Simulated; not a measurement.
**CH3AlF2O (SMILES C[O][Al]([F])[F]) at B2PLYP/6-31G(d) (spherical functions)**

Aim: the vertical ionisation energy of CH3AlF2O at B2PLYP/6-31G* (spherical functions), from 2 runs. 

Program for the calculation: unnamed code.

128 further runs of the same task are left out: 128 set aside as unsound or not needed.

### Step 1. The molecule

CH3AlF2O: 8 atoms, total charge 0, spin state singlet. SMILES: `C[O][Al]([F])[F]`. Geometry: relaxed at PBE0-D4/def2-TZVP.

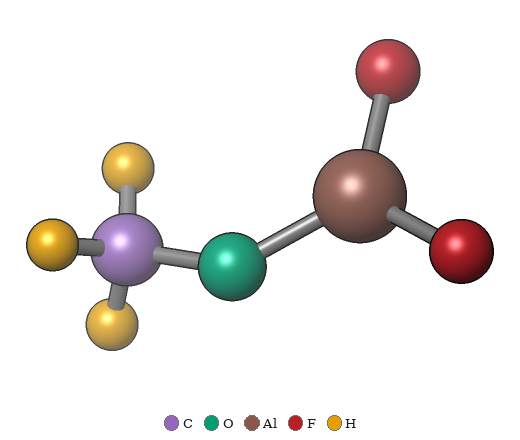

The structure, seen from a chosen angle (carbon purple, oxygen teal, aluminium brown, fluorine red, hydrogen amber).

### Step 2. A single-point energy at B2PLYP/6-31G(d) (spherical functions)

Input file molecule.yaml:

```yaml
crystal:
  periodic: [false, false, false]
  atoms:
    - {symbol: C, position_ang: [-0.239000, 0.900700, 0.881500]}
    - {symbol: O, position_ang: [-0.459800, -0.316300, 0.222600]}
    - {symbol: Al, position_ang: [0.227600, -1.156300, -1.035300]}
    - {symbol: F, position_ang: [-0.392600, -2.602700, -1.474500]}
    - {symbol: F, position_ang: [1.520300, -0.581200, -1.861800]}
    - {symbol: H, position_ang: [0.609600, 1.454200, 0.465200]}
    - {symbol: H, position_ang: [-0.042800, 0.715700, 1.941600]}
    - {symbol: H, position_ang: [-1.131100, 1.528900, 0.804800]}
basis:
  gaussian: {orbitals: 6-31G_st_-spherical.json}
output: {orbitals: {seedname: orbitals}}
hamiltonian: {xc: {name: B2PLYP}}
correlation: {frozen_orbitals: {Al: 5, C: 1, F: 1, H: 0, O: 1}}
accuracy: high
```

The basis set 6-31G* is read from a file made from the Basis Set Exchange's data (not shown).

Run with:

```sh
$ dft run molecule.yaml --threads 1 --pin off --max-ram 3480MiB --events-out events.jsonl --progress --plain --runs-dir runs
```

Standard output:

```text
Warning: RAYON_NUM_THREADS=1 ignored (pool sized by the plan → 1); use --threads N
Functional definition: B2PLYP
  name "B2PLYP"
  parameter a = 0.53
  parameter c = 0.27
  exchange = (1 - a)*b88_x + a*exact_x
  correlation = (1 - c)*lyp_c + c*(mp2_os + mp2_ss)
1751 factors; integrals over basis functions are off by at most 8.8e-9 eV
mean field evaluation 1: about -15145.8459 eV, gradient 5.7e1 eV
mean field evaluation 2: about -15145.8909 eV, gradient 5.7e1 eV
mean field evaluation 4: about -15151.2234 eV, gradient 3.5e0 eV
mean field evaluation 8: about -15151.2525 eV, gradient 3.6e-1 eV
mean field evaluation 16: about -15151.2527 eV, gradient 4.1e-5 eV
mean field -15151.25271664 eV, -556.7982674485 hartree, gradient 5.4e-8 eV, S^2 0.000000; 0 other end points of the search recorded, 0 dependent functions left out
9 core orbitals not correlated: weight in the atoms' cores, before any rotation towards them, 1.000 or more for the frozen orbitals, at most 0.000 for the correlated occupied ones
reference -15151.25274215 eV, -556.7982683862 hartree; 15, 15 occupied and 56, 56 virtual orbitals, 1751 factors
second order -23.10273655 eV of doubles, -0.00000000 eV of singles
Total energy: -15157.49048102 eV, -557.0275010614 hartree
```

Wall time 6.9 s (1 thread of Intel Xeon Platinum 8488C (Sapphire Rapids), shared host); peak memory 0.27 GiB.

### Step 3. The doublet cation at the same level

Input file job.yaml:

```yaml
basis:
  gaussian:
    orbitals: 6-31G_st_-spherical.json
crystal:
  periodic: [false, false, false]
  atoms:
    - {symbol: C, position_ang: [-0.239000, 0.900700, 0.881500]}
    - {symbol: O, position_ang: [-0.459800, -0.316300, 0.222600]}
    - {symbol: Al, position_ang: [0.227600, -1.156300, -1.035300]}
    - {symbol: F, position_ang: [-0.392600, -2.602700, -1.474500]}
    - {symbol: F, position_ang: [1.520300, -0.581200, -1.861800]}
    - {symbol: H, position_ang: [0.609600, 1.454200, 0.465200]}
    - {symbol: H, position_ang: [-0.042800, 0.715700, 1.941600]}
    - {symbol: H, position_ang: [-1.131100, 1.528900, 0.804800]}
total_charge: 1
magnetization:
  spin_polarized: true
  initial_magnetization: 1
hamiltonian:
  xc: {name: B2PLYP}
correlation:
  frozen_orbitals: {Al: 5, C: 1, F: 1, H: 0, O: 1}
accuracy: high
output: {orbitals: {seedname: orbitals}}
```

The basis set 6-31G* is read from a file made from the Basis Set Exchange's data (not shown).

Run with:

```sh
$ dft run job.yaml --threads 1 --pin off --max-ram 3480MiB --events-out events.jsonl --progress --plain --runs-dir runs
```

Standard output:

```text
Warning: RAYON_NUM_THREADS=1 ignored (pool sized by the plan → 1); use --threads N
Functional definition: B2PLYP
  name "B2PLYP"
  parameter a = 0.53
  parameter c = 0.27
  exchange = (1 - a)*b88_x + a*exact_x
  correlation = (1 - c)*lyp_c + c*(mp2_os + mp2_ss)
1749 factors; integrals over basis functions are off by at most 8.8e-9 eV
mean field evaluation 1: about -15128.9780 eV, gradient 5.7e1 eV
mean field evaluation 2: about -15129.0212 eV, gradient 5.7e1 eV
mean field evaluation 4: about -15140.1161 eV, gradient 3.7e0 eV
mean field evaluation 8: about -15140.3544 eV, gradient 6.4e-1 eV
mean field evaluation 16: about -15140.3627 eV, gradient 2.1e-3 eV
mean field evaluation 32: about -15140.3627 eV, gradient 2.5e-6 eV
mean field evaluation 64: about -15140.1572 eV, gradient 1.0e0 eV
mean field -15140.36271820 eV, -556.3980673873 hartree, gradient 6.7e-8 eV, S^2 0.756825; 3 other end points of the search recorded, 0 dependent functions left out
9 core orbitals not correlated: weight in the atoms' cores, before any rotation towards them, 1.000 or more for the frozen orbitals, at most 0.000 for the correlated occupied ones
reference -15140.36274420 eV, -556.3980683429 hartree; 15, 14 occupied and 56, 57 virtual orbitals, 1749 factors
second order -22.16437980 eV of doubles, -0.00000000 eV of singles
Total energy: -15146.34712675 eV, -556.6179903451 hartree
```

Run time: 23 s. Hardware: 1 thread of Intel Xeon Platinum 8488C (Sapphire Rapids), shared host; peak memory 0.46 GiB.

### Step 4. Results

Level: B2PLYP/6-31G* (spherical functions), 9 core orbitals frozen.

| quantity | value |
| --- | --- |
| singlet CH3AlF2O: total energy | -557.02750 Eh |
| singlet CH3AlF2O: HOMO energy (SCF part's orbitals) | -9.99 eV |
| singlet CH3AlF2O: LUMO energy (SCF part's orbitals) | 0.35 eV |
| singlet CH3AlF2O: HOMO–LUMO gap (SCF part's orbitals) | 10.34 eV |
| doublet cation: total energy | -556.61799 Eh |
| doublet cation: HOMO energy (SCF part's orbitals) (highest over α and β) | -18.11 eV |
| doublet cation: LUMO energy (SCF part's orbitals) (lowest over α and β) | -11.86 eV |
| doublet cation: ⟨S²⟩ | 0.757 |
| vertical ionisation energy (to the doublet cation) | 11.143 eV |

Removing an electron at fixed nuclei costs 11.14 eV (1075 kJ/mol). The negative HOMO energy of the first species, 9.99 eV, lies 1.15 eV below that difference.
